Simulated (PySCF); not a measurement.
# C6H10BNO: what the fields show

```xyz
19

C    -0.7147    1.3666    3.1194
C    -0.6909    1.1250    1.9432
B    -0.6305    0.8329    0.4168
O    -1.4352    1.6747   -0.3830
C     0.7865    0.4648   -0.1058
C     1.8813    0.2405   -0.5523
C     3.2076   -0.0424   -1.0676
N    -1.4943   -0.7657    0.3721
C    -1.5678   -1.3883   -0.9417
H    -0.7345    1.5847    4.1487
H    -1.1068    1.7528   -1.2757
H     3.1898   -0.9363   -1.6932
H     3.9031   -0.2031   -0.2433
H     3.5629    0.7968   -1.6663
H    -1.0143   -1.3565    1.0434
H    -2.4166   -0.5352    0.7288
H    -2.0817   -0.7112   -1.6221
H    -0.5543   -1.5477   -1.3076
H    -2.0995   -2.3431   -0.9213
```

Geometry: GFN2-xTB.

All numbers below come from PBE0/pcSseg-1, SCF density, gas phase, non-relativistic (PySCF).

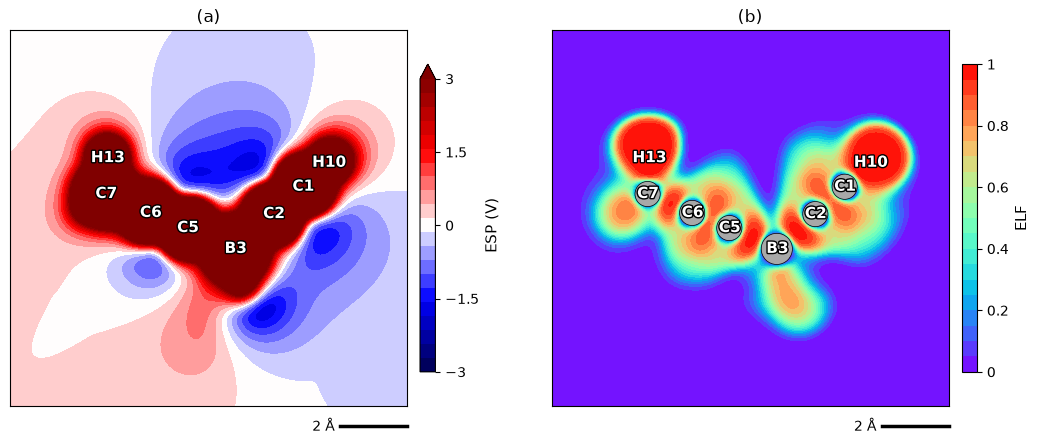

Figure 1. (a) molecular electrostatic potential; (b) ELF on the plane of atoms C2, B3 and C5. Grey discs cover the atomic cores in the ELF map.

Describe what can be read from this map.

Answer.
- Atoms in the plane: C, B and H.
- C–C (1.20 Å): the ELF peaks at about 0.85 between the atoms (a short, multiple covalent bond).
- C–B (1.55 Å): the ELF peaks at about 1 between the atoms; a covalent bond.
- C–H (1.05 Å): the ELF climbs to about 1 towards the hydrogen, as it does in any bond to H; a covalent bond by its length.
- In this plane, outside the dense part of the molecule, the potential is most negative (−1.7 V) near O4, which lies off the plane.

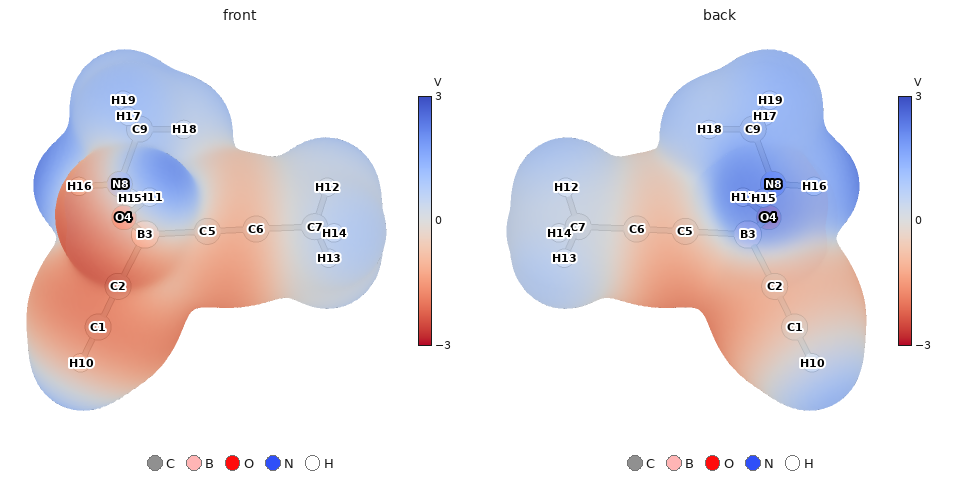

Figure 2. The electrostatic potential painted on the density surface at 0.002 e/bohr³, seen from the front and from behind; red is negative and blue positive.

Where is the surface potential most negative and most positive?

Answer. The most negative region (about −2.2 V, or −51 kcal/mol for a unit charge) lies over O4, the most positive (about +2.0 V, or +46 kcal/mol for a unit charge) over H15 and H16. O4 is a likely acceptor of a hydrogen bond.

The PBE0/pcSseg-1 NMR shielding run behind this (19 atoms in its input) took 78 s on one thread of Arm Neoverse N1, with a peak memory of 0.91 GiB. The host was shared, so the time is rough.
